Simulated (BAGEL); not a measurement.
# A workflow on singlet CHClNSi+

We compute a series of 9 runs (HF/ANO-RCC-MB, UHF/ANO-RCC-VDZ, HF/ANO-RCC-VDZ, UHF/ANO-RCC-VDZP, HF/ANO-RCC-VDZP, UHF/ANO-RCC-VTZP, HF/ANO-RCC-VTZP, UHF/ANO-RCC-VQZP, and more) of CHClNSi. 

Program for the calculation: BAGEL 1.2.2.

2 further runs of the same task are left out: 2 set aside as unsound or not needed.

### Step 1. The structure to begin with

CHClNSi+ has 5 atoms, charge +1, and is taken as a singlet. SMILES of the parent species: `N#C[SiH]Cl`. Geometry: relaxed at PBE0-D4/def2-TZVP. That shape belongs to the parent species and isn't relaxed for this state.

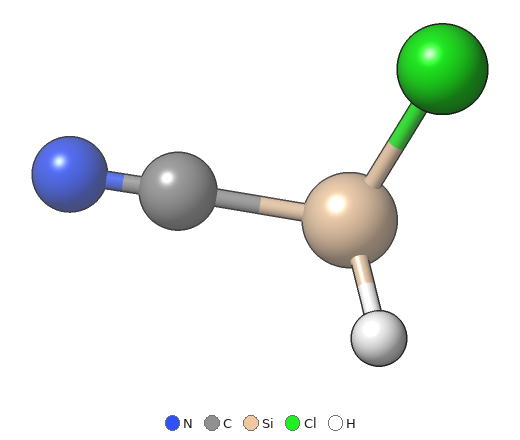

Viewed from a chosen angle; nitrogen blue, carbon grey, silicon light orange, chlorine green, hydrogen white.

### Step 2. A single-point energy at HF/ANO-RCC-MB (DKH2, density fitting with tzvpp-jkfit, property ionisation energy) (run 1)

job.json

```json
{ "bagel": [

{
  "title": "molecule",
  "basis": "ano-rcc-mb.json",
  "df_basis": "tzvpp-jkfit",
  "angstrom": "true",
  "dkh": "true",
  "geometry": [
    { "atom": "N", "xyz": [   -1.370200,    0.130500,   -1.827500 ] },
    { "atom": "C", "xyz": [   -0.756100,    0.007500,   -0.858000 ] },
    { "atom": "Si", "xyz": [    0.105400,   -0.310100,    0.730000 ] },
    { "atom": "Cl", "xyz": [    2.040100,   -0.810700,    0.347000 ] },
    { "atom": "H", "xyz": [    0.030700,    0.909000,    1.567100 ] }
  ]
},
{
  "title": "hf",
  "charge": 1
},
{
  "title": "print",
  "file": "orbitals.molden",
  "orbitals": "true"
}

]}
```

The basis set ANO-RCC-MB is read from a file made from the Basis Set Exchange's data (not shown).

Run with:

```bash
$ BAGEL_NUM_THREADS=1 BAGEL job.json > job.out
```

The program printed:

```text
* using 1 threads per process

  ===============================================================
  ===============================================================

  *** Geometry ***

  { "atom" : "N", "xyz" : [     -2.589303,      0.246609,     -3.453474 ] },
  { "atom" : "C", "xyz" : [     -1.428822,      0.014173,     -1.621385 ] },
  { "atom" : "Si", "xyz" : [      0.199177,     -0.586004,      1.379500 ] },
  { "atom" : "Cl", "xyz" : [      3.855230,     -1.532001,      0.655735 ] },
  { "atom" : "H", "xyz" : [      0.058015,      1.717761,      2.961390 ] },

  Number of auxiliary basis functions:      426

  Since a DF basis is specified, we compute 2- and 3-index integrals:
    o Being stored without compression. Storage requirement is 0.003 GB

  Number of basis functions:       29
  Number of electrons      :       45

    * METHOD: MOLECULE                             0.15

  *** RHF ***

  === Nuclear Repulsion ===
   165.2926930878

      * DIIS with orbital gradients will be used.

  === RHF iteration (ano-rcc-mb.json) ===
      0       -842.65996696          0.02322520           0.01
      1       -842.71458877          0.02035626           0.01
      2       -842.79373084          0.00204186           0.01
      3       -842.79567822          0.00067090           0.01
      4       -842.79606785          0.00020564           0.01
      5       -842.79610865          0.00007741           0.01
      6       -842.79611416          0.00003505           0.01
      7       -842.79611527          0.00001628           0.01
      8       -842.79611539          0.00001166           0.01
      9       -842.79611546          0.00000483           0.01
     10       -842.79611548          0.00000093           0.01
     11       -842.79611548          0.00000029           0.01
     12       -842.79611548          0.00000013           0.01
     13       -842.79611548          0.00000007           0.01
     14       -842.79611548          0.00000004           0.01
     15       -842.79611548          0.00000002           0.01
     16       -842.79611548          0.00000001           0.01
     17       -842.79611548          0.00000000           0.01
    * SCF iteration converged.

    * Permanent dipole moment:
           (    0.697232,     0.181790,    -2.044505) a.u.

    * METHOD: HF                                   0.42

    * METHOD: PRINT                                0.00

  ===============================================================
```

Wall time 0.72 s (1 thread of Arm Neoverse V2, shared host).

### Step 3. Doublet neutral CHClNSi: a single-point energy at UHF/ANO-RCC-VDZ (DKH2, density fitting with tzvpp-jkfit, property ionisation energy) (run 2)

input.json

```json
{ "bagel": [

{
  "title": "molecule",
  "basis": "ano-rcc-vdz.json",
  "df_basis": "tzvpp-jkfit",
  "angstrom": true,
  "dkh": true,
  "geometry": [
    { "atom": "N", "xyz": [   -1.370200,    0.130500,   -1.827500 ] },
    { "atom": "C", "xyz": [   -0.756100,    0.007500,   -0.858000 ] },
    { "atom": "Si", "xyz": [    0.105400,   -0.310100,    0.730000 ] },
    { "atom": "Cl", "xyz": [    2.040100,   -0.810700,    0.347000 ] },
    { "atom": "H", "xyz": [    0.030700,    0.909000,    1.567100 ] }
  ]
},
{ "title": "uhf", "nopen": 1 },
{ "title": "print", "file": "orbitals.molden", "orbitals": true }

]}
```

The basis set ANO-RCC-VDZ is read from a file made from the Basis Set Exchange's data (not shown).

Run with:

```bash
$ BAGEL_NUM_THREADS=1 BAGEL input.json > input.out
```

The program printed:

```text
* using 1 threads per process

  ===============================================================
  ===============================================================

  *** Geometry ***

  { "atom" : "N", "xyz" : [     -2.589303,      0.246609,     -3.453474 ] },
  { "atom" : "C", "xyz" : [     -1.428822,      0.014173,     -1.621385 ] },
  { "atom" : "Si", "xyz" : [      0.199177,     -0.586004,      1.379500 ] },
  { "atom" : "Cl", "xyz" : [      3.855230,     -1.532001,      0.655735 ] },
  { "atom" : "H", "xyz" : [      0.058015,      1.717761,      2.961390 ] },

  Number of auxiliary basis functions:      426

  Since a DF basis is specified, we compute 2- and 3-index integrals:
    o Being stored without compression. Storage requirement is 0.007 GB

  Number of basis functions:       46
  Number of electrons      :       45

    * METHOD: MOLECULE                             0.16

  *** Open-shell HF ***

  === Nuclear Repulsion ===
   165.2926930878

      * DIIS with orbital gradients will be used.

  === UHF iteration (ano-rcc-vdz.json) ===
      0       -843.16487714          0.04788777           0.04
      1       -843.23592651          0.04377757           0.04
      2       -843.23937639          0.04582985           0.04
      3       -843.33312836          0.00190943           0.04
      4       -843.33403837          0.00073609           0.05
      5       -843.33428542          0.00024133           0.05
      6       -843.33439048          0.00008557           0.05
      7       -843.33446796          0.00006106           0.05
      8       -843.33454636          0.00005154           0.04
      9       -843.33462910          0.00004588           0.04
[... 18 lines of this table left out ...]
     28       -843.33530319          0.00000002           0.05
     29       -843.33530319          0.00000001           0.05
     30       -843.33530319          0.00000001           0.05
     31       -843.33530319          0.00000001           0.05
    * SCF iteration converged.

    * S^2 (UHF) is 0.8518

    * Permanent dipole moment:
           (    0.241227,    -0.000620,    -1.376736) a.u.

    * METHOD: UHF                                  1.67

    * METHOD: PRINT                                0.00

  ===============================================================
```

It took 2 s on 1 thread of Arm Neoverse V2, shared host.

Runs 3 to 8 aren't shown in full; the table further down has their settings and results.

### Step 4. The energy at HF/ANO-RCC-VQZP (DKH2, density fitting with qzvpp-jkfit, property ionisation energy) (run 9)

input.json

```json
{ "bagel" : [

{
  "title" : "molecule",
  "basis" : "ano-rcc-vqzp.json",
  "df_basis" : "qzvpp-jkfit",
  "angstrom" : true,
  "dkh" : true,
  "geometry" : [
    { "atom" : "N", "xyz" : [   -1.370200,    0.130500,   -1.827500 ] },
    { "atom" : "C", "xyz" : [   -0.756100,    0.007500,   -0.858000 ] },
    { "atom" : "Si", "xyz" : [    0.105400,   -0.310100,    0.730000 ] },
    { "atom" : "Cl", "xyz" : [    2.040100,   -0.810700,    0.347000 ] },
    { "atom" : "H", "xyz" : [    0.030700,    0.909000,    1.567100 ] }
  ]
},
{ "title" : "hf", "charge" : 1 },
{ "title" : "print", "file" : "orbitals.molden", "orbitals" : true }

]}
```

The basis set ANO-RCC-VQZP is read from a file made from the Basis Set Exchange's data (not shown).

Run with:

```bash
$ BAGEL_NUM_THREADS=1 BAGEL input.json > input.out
```

The program printed:

```text
* using 1 threads per process

  ===============================================================
  ===============================================================

  *** Geometry ***

  { "atom" : "N", "xyz" : [     -2.589303,      0.246609,     -3.453474 ] },
  { "atom" : "C", "xyz" : [     -1.428822,      0.014173,     -1.621385 ] },
  { "atom" : "Si", "xyz" : [      0.199177,     -0.586004,      1.379500 ] },
  { "atom" : "Cl", "xyz" : [      3.855230,     -1.532001,      0.655735 ] },
  { "atom" : "H", "xyz" : [      0.058015,      1.717761,      2.961390 ] },

  Number of auxiliary basis functions:      426

  Since a DF basis is specified, we compute 2- and 3-index integrals:
    o Being stored without compression. Storage requirement is 0.227 GB

  Number of basis functions:      258
  Number of electrons      :       45

    * METHOD: MOLECULE                             0.89

  *** RHF ***

  === Nuclear Repulsion ===
   165.2926930878

      * DIIS with orbital gradients will be used.

  === RHF iteration (ano-rcc-vqzp.json) ===
      0       -842.82558961          0.01097679           0.23
      1       -842.87847611          0.01056429           0.23
      2       -843.12925863          0.00129215           0.23
      3       -843.13493026          0.00053564           0.23
      4       -843.13582589          0.00011144           0.24
      5       -843.13593090          0.00003756           0.23
      6       -843.13594272          0.00001680           0.24
      7       -843.13594552          0.00000893           0.24
      8       -843.13594660          0.00000425           0.24
      9       -843.13594690          0.00000197           0.22
     10       -843.13594696          0.00000113           0.23
     11       -843.13594697          0.00000048           0.23
     12       -843.13594697          0.00000024           0.24
     13       -843.13594697          0.00000007           0.24
     14       -843.13594697          0.00000003           0.23
     15       -843.13594697          0.00000001           0.24
     16       -843.13594697          0.00000001           0.24
    * SCF iteration converged.

    * Permanent dipole moment:
           (    0.359586,     0.264301,    -2.045900) a.u.

    * METHOD: HF                                   5.44

    * METHOD: PRINT                                0.10

  ===============================================================
```

It took 6.9 s on 1 thread of Arm Neoverse V2, shared host; peak memory 0.38 GiB.

### Step 5. All runs side by side

```csv
run,level,integral approximation,partner,energy (Eh),HOMO energy (eV),LUMO energy (eV),HOMO–LUMO gap (eV),wall time
1,"HF/ANO-RCC-MB (DKH2, density fitting with tzvpp-jkfit, property ionisation energy)",tzvpp-jkfit,cation,-842.796115,-20.34,-10.13,10.21,0.72 s
2,"UHF/ANO-RCC-VDZ (DKH2, density fitting with tzvpp-jkfit, property ionisation energy)",tzvpp-jkfit,base,-843.335303,–,–,–,2 s
3,"HF/ANO-RCC-VDZ (DKH2, density fitting with tzvpp-jkfit, property ionisation energy)",tzvpp-jkfit,cation,-842.975912,-19.12,-8.86,10.26,0.96 s
4,"UHF/ANO-RCC-VDZP (DKH2, density fitting with tzvpp-jkfit, property ionisation energy)",tzvpp-jkfit,base,-843.460050,–,–,–,3.6 s
5,"HF/ANO-RCC-VDZP (DKH2, density fitting with tzvpp-jkfit, property ionisation energy)",tzvpp-jkfit,cation,-843.112997,-18.80,-8.40,10.39,1.5 s
6,"UHF/ANO-RCC-VTZP (DKH2, density fitting with tzvpp-jkfit, property ionisation energy)",tzvpp-jkfit,base,-843.478511,–,–,–,7.2 s
7,"HF/ANO-RCC-VTZP (DKH2, density fitting with tzvpp-jkfit, property ionisation energy)",tzvpp-jkfit,cation,-843.133197,-18.76,-8.34,10.43,3.3 s
8,"UHF/ANO-RCC-VQZP (DKH2, density fitting with qzvpp-jkfit, property ionisation energy)",qzvpp-jkfit,base,-843.481038,–,–,–,18 s
9,"HF/ANO-RCC-VQZP (DKH2, density fitting with qzvpp-jkfit, property ionisation energy)",qzvpp-jkfit,cation,-843.135947,-18.75,-8.32,10.43,6.9 s
```

### Step 6. Summary of results

```
                                                            quantity          value
                                run 9, HF/ANO-RCC-VQZP: total energy  -843.13595 Eh
                                 run 9, HF/ANO-RCC-VQZP: HOMO energy      -18.75 eV
                                 run 9, HF/ANO-RCC-VQZP: LUMO energy       -8.32 eV
                               run 9, HF/ANO-RCC-VQZP: HOMO–LUMO gap       10.43 eV
 vertical ionisation energy (to the singlet cation), UHF/ANO-RCC-VDZ       9.780 eV
vertical ionisation energy (to the singlet cation), UHF/ANO-RCC-VDZP       9.444 eV
vertical ionisation energy (to the singlet cation), UHF/ANO-RCC-VTZP       9.396 eV
vertical ionisation energy (to the singlet cation), UHF/ANO-RCC-VQZP       9.390 eV
```

What this shows: At UHF/ANO-RCC-VDZ: removing an electron at fixed nuclei costs 9.78 eV (226 kcal/mol). Only the singlet of the ionised species was computed; a triplet could lie lower. At UHF/ANO-RCC-VDZP: removing an electron at fixed nuclei costs 9.44 eV (911 kJ/mol). At UHF/ANO-RCC-VTZP: removing an electron at fixed nuclei costs 9.40 eV (217 kcal/mol). At UHF/ANO-RCC-VQZP: the vertical ionisation energy comes to 9.39 eV (906 kJ/mol). Over runs 1, 3, 5, 7, 9 the HOMO–LUMO gap runs from 10.21 eV (HF/ANO-RCC-MB) to 10.43 eV (HF/ANO-RCC-VQZP). In run 1 the basis is minimal, so the values are rough. Spin contamination of the reference: run 2 ⟨S²⟩ = 0.85. All runs together took 45 s, the longest 18 s.
